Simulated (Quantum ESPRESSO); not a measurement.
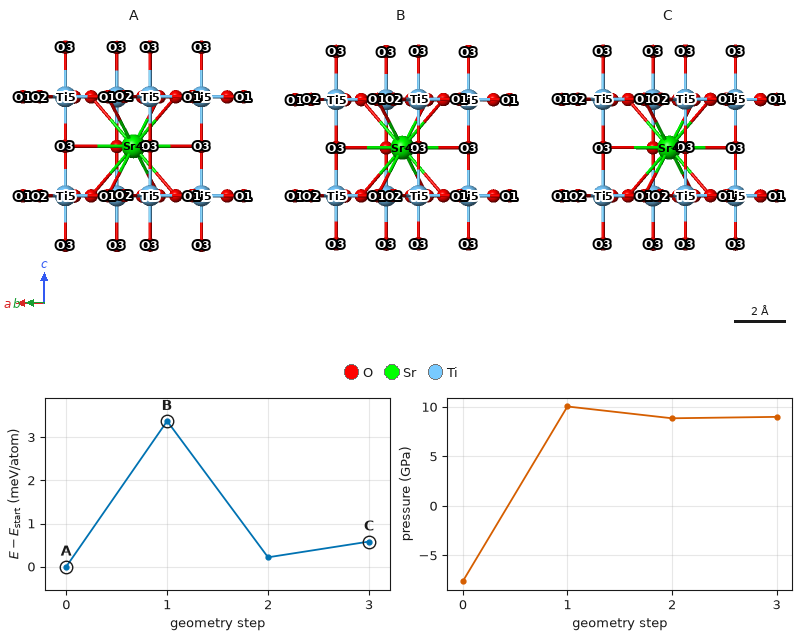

Frames of a relaxation of a crystal of SrTiO$_{3}$ (a generated structure, set up in Pm-3m), marked on the history of the run. Style: ball-and-stick. Shown: the cell of the calculation, from a free direction.

The run lets cell and atoms move.

The calculation used Kohn-Sham DFT of a periodic cell, LDA, PseudoDojo 0.4.1 SR LDA standard (Quantum ESPRESSO).

Input
```
&CONTROL
  calculation = 'vc-relax'
  prefix = 'pwscf'
  outdir = './tmp'
  pseudo_dir = './pseudo'
  tprnfor = .true.
  tstress = .true.
  disk_io = 'low'
  nstep = 40
  forc_conv_thr = 0.0004
  etot_conv_thr = 1d-05
/
&SYSTEM
  ibrav = 0
  nat = 5
  ntyp = 3
  ecutwfc = 84
  nbnd = 28
  occupations = 'fixed'
/
&ELECTRONS
  conv_thr = 1d-09
  electron_maxstep = 120
  mixing_beta = 0.5
/
&IONS
  ion_dynamics = 'bfgs'
/
&CELL
  cell_dynamics = 'bfgs'
  press = 90
  press_conv_thr = 0.3
/
ATOMIC_SPECIES
O     15.9990 O.upf
Sr    87.6200 Sr.upf
Ti    47.8670 Ti.upf
CELL_PARAMETERS angstrom
   3.9050000000    0.0000000000    0.0000000000
   0.0000000000    3.9050000000    0.0000000000
   0.0000000000    0.0000000000    3.9050000000
ATOMIC_POSITIONS crystal
O      0.5000000000    0.0000000000    0.0000000000
O      0.0000000000    0.5000000000    0.0000000000
O      0.0000000000    0.0000000000    0.5000000000
Sr     0.5000000000    0.5000000000    0.5000000000
Ti     0.0000000000    0.0000000000    0.0000000000
K_POINTS automatic
9 9 9 0 0 0
```

Launched with:
```bash
OMP_NUM_THREADS=1 pw.x -in pw.in > pw.out
```

Describe the path.

Answer. The energy rises by 0.6 meV per atom in 3 geometry steps. With the target pressure of 9 GPa, the enthalpy E + pV changes by −51.8 meV per atom. All forces vanish by symmetry, so only the cell relaxes. The pressure goes from −7.60 to 9.00 GPa. No atom moves by more than 0.005 Å relative to the cell. The drawn cell changes as follows: a = b = c 3.905 → 3.800 Å (−2.7 %); the volume changes by −7.8 %. Some distances before and after: Sr4–Ti5 3.382 → 3.291 Å, O1–Sr4 2.761 → 2.687 Å, O1–Ti5 1.952 → 1.900 Å. The space group stays Pm-3m (No. 221). Cost: 12 min on 1 thread of AMD EPYC 7571 (shared host), peak memory 0.15 GiB. From step 0 to 1: volume −8.2 %, energy +3.4 meV per atom. From step 1 to 3: volume +0.4 %, energy −2.8 meV per atom.

```csv
step,"E − E(0), meV/atom","pressure, GPa","volume, Å³/atom"
0,0.00,-7.60,11.909
1,3.38,10.05,10.930
2,0.22,8.86,10.983
3,0.58,9.00,10.977
```

Quantum ESPRESSO was version 7.5.
